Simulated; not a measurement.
# C2H2O (oxirene) at wB97X/aug-cc-pVDZ

What is the electronic atomisation energy of C2H2O (oxirene) at wB97X/aug-cc-pVDZ? 

Program for the calculation: unnamed code.

**1. The molecule**

The species is C2H2O (5 atoms), typed as a singlet with charge 0. As SMILES, `C1=CO1`. Geometry: relaxed at PBE0-D4/def2-TZVP.

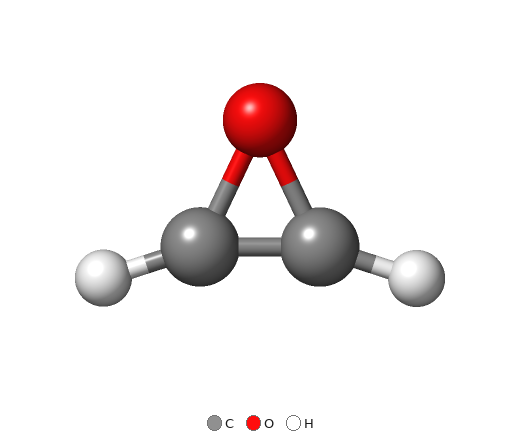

Viewed from a chosen angle; carbon grey, oxygen red, hydrogen white.

**2. A single-point energy at wB97X/aug-cc-pVDZ**

in.yaml

```yaml
crystal:
  periodic: [false, false, false]
  atoms:
    - symbol: C
      position_ang: [-0.550820, -0.179980, -0.281690]
    - symbol: C
      position_ang: [0.460490, 0.413850, 0.178260]
    - symbol: O
      position_ang: [0.401180, -1.038480, 0.459010]
    - symbol: H
      position_ang: [-1.479160, -0.375050, -0.779730]
    - symbol: H
      position_ang: [1.168330, 1.179640, 0.424140]
basis:
  gaussian: {orbitals: aug-cc-pVDZ}
hamiltonian: {xc: {name: wB97X}}
accuracy: high
output: {orbitals: {seedname: orbitals}}
```

Started as:

```
$ dft run in.yaml --threads 1 --pin off --max-ram 3480MiB --events-out events.jsonl --progress --plain --runs-dir runs
```

What it wrote:

```text
Warning: RAYON_NUM_THREADS=1 ignored (pool sized by the plan → 1); use --threads N
Functional definition: wB97X
  name "wB97X"
  parameter omega = 0.3/bohr
  parameter cx = 0.157706
  parameter cx1 = 0.726479
  parameter cx2 = 1.04760
  parameter cx3 = -5.70635
  parameter cx4 = 13.2794
  parameter css1 = -4.33879
  parameter css2 = 18.2308
  parameter css3 = -31.7430
  parameter css4 = 17.2901
  parameter cos1 = 2.37031
  parameter cos2 = -11.3995
  parameter cos3 = 6.58405
  parameter cos4 = -3.78132
  exchange = spin_sum(e_x_unif_sr(omega)*poly(b97_u_x, 1 - cx, cx1, cx2, cx3, cx4)) + cx*exact_x_sr(omega)
      + exact_x_lr(omega)
  correlation = spin_sum(e_c_pw_same_spin*poly(b97_u_same, 1, css1, css2, css3, css4))
      + integral(e_c_pw_opposite_spin*poly(b97_u_opposite, 1, cos1, cos2, cos3, cos4))
1640 factors; integrals over basis functions are off by at most 2.8e-9 eV
370 factors; integrals over basis functions are off by at most 2.3e-9 eV
mean field evaluation 1: about -4145.7049 eV, gradient 3.6e1 eV
mean field evaluation 2: about -4145.7230 eV, gradient 3.9e1 eV
mean field evaluation 4: about -4148.3996 eV, gradient 1.3e0 eV
mean field evaluation 8: about -4148.4045 eV, gradient 3.3e-3 eV
mean field evaluation 16: about -4148.4045 eV, gradient 3.3e-6 eV
mean field -4148.40445914 eV, -152.4510519840 hartree, gradient 4.8e-8 eV, S^2 0.000000; 0 other end points of the search recorded, 0 dependent functions left out
reference -4148.40445351 eV, -152.4510517769 hartree; 11, 11 occupied and 76, 76 virtual orbitals, 1640 factors
Total energy: -4148.40445351 eV, -152.4510517769 hartree
```

Run time: 15 s. Hardware: 1 thread of Arm Neoverse V1, shared host; peak memory 0.34 GiB.

**3. The C atom at the same level**

molecule.yaml

```yaml
crystal:
  periodic: [false, false, false]
  atoms:
    - {symbol: C, position_ang: [0.000000, 0.000000, 0.000000]}
basis:
  gaussian:
    orbitals: aug-cc-pVDZ
magnetization:
  spin_polarized: true
  initial_magnetization: 2
hamiltonian:
  xc: {name: wB97X}
accuracy: high
```

Run the same way, it converges to -37.84121 Eh (log not shown).

**4. The H atom**

molecule.yaml

```yaml
crystal:
  periodic: [false, false, false]
  atoms:
    - {symbol: H, position_ang: [0.000000, 0.000000, 0.000000]}
basis:
  gaussian:
    orbitals: aug-cc-pVDZ
magnetization:
  spin_polarized: true
  initial_magnetization: 1
hamiltonian:
  xc: {name: wB97X}
accuracy: high
```

Run the same way, it converges to -0.50101 Eh (log not shown).

**5. The O atom at the same level**

job.yaml

```yaml
crystal:
  periodic: [false, false, false]
  atoms:
    - symbol: O
      position_ang: [0.000000, 0.000000, 0.000000]
basis:
  gaussian: {orbitals: aug-cc-pVDZ}
magnetization: {spin_polarized: true, initial_magnetization: 2}
hamiltonian: {xc: {name: wB97X}}
accuracy: high
```

Started as:

```
$ dft run job.yaml --threads 1 --pin off --max-ram 3480MiB --events-out events.jsonl --progress --plain --runs-dir runs
```

What it wrote:

```text
Warning: RAYON_NUM_THREADS=1 ignored (pool sized by the plan → 1); use --threads N
[... 17 set-up lines as earlier in the session ...]
      + exact_x_lr(omega)
[... 1 set-up line as earlier in the session ...]
      + integral(e_c_pw_opposite_spin*poly(b97_u_opposite, 1, cos1, cos2, cos3, cos4))
200 factors; integrals over basis functions are off by at most 2.1e-9 eV
80 factors; integrals over basis functions are off by at most 8.3e-10 eV
mean field evaluation 1: about -2042.3394 eV, gradient 4.7e0 eV
mean field evaluation 2: about -2042.4139 eV, gradient 1.2e0 eV
mean field evaluation 4: about -2042.4220 eV, gradient 4.7e-2 eV
mean field evaluation 8: about -2042.4214 eV, gradient 1.2e-3 eV
mean field evaluation 16: about -2042.4214 eV, gradient 1.3e-8 eV
mean field -2042.42144185 eV, -75.0576035850 hartree, gradient 1.3e-8 eV, S^2 2.004884; 0 other end points of the search recorded, 0 dependent functions left out
reference -2042.42144013 eV, -75.0576035219 hartree; 5, 3 occupied and 18, 20 virtual orbitals, 200 factors
Total energy: -2042.42144013 eV, -75.0576035219 hartree
```

It took 1.8 s on 1 thread of Arm Neoverse V1, shared host; peak memory 0.14 GiB.

**6. Outcome**

Level: wB97X/aug-cc-pVDZ.

| quantity | value |
| --- | --- |
| molecule: total energy | -152.45105 Eh |
| molecule: HOMO energy | -8.35 eV |
| molecule: LUMO energy | 1.20 eV |
| molecule: HOMO–LUMO gap | 9.55 eV |
| C atom: total energy | -37.84121 Eh |
| C atom: ⟨S²⟩ | 2.005 |
| H atom: total energy | -0.50101 Eh |
| H atom: ⟨S²⟩ | 0.750 |
| O atom: total energy | -75.05760 Eh |
| O atom: ⟨S²⟩ | 2.005 |
| electronic atomisation energy | 19.293 eV |

In words: Taking the molecule apart into free atoms costs 19.29 eV (1862 kJ/mol), before zero-point energy and without spin-orbit coupling.
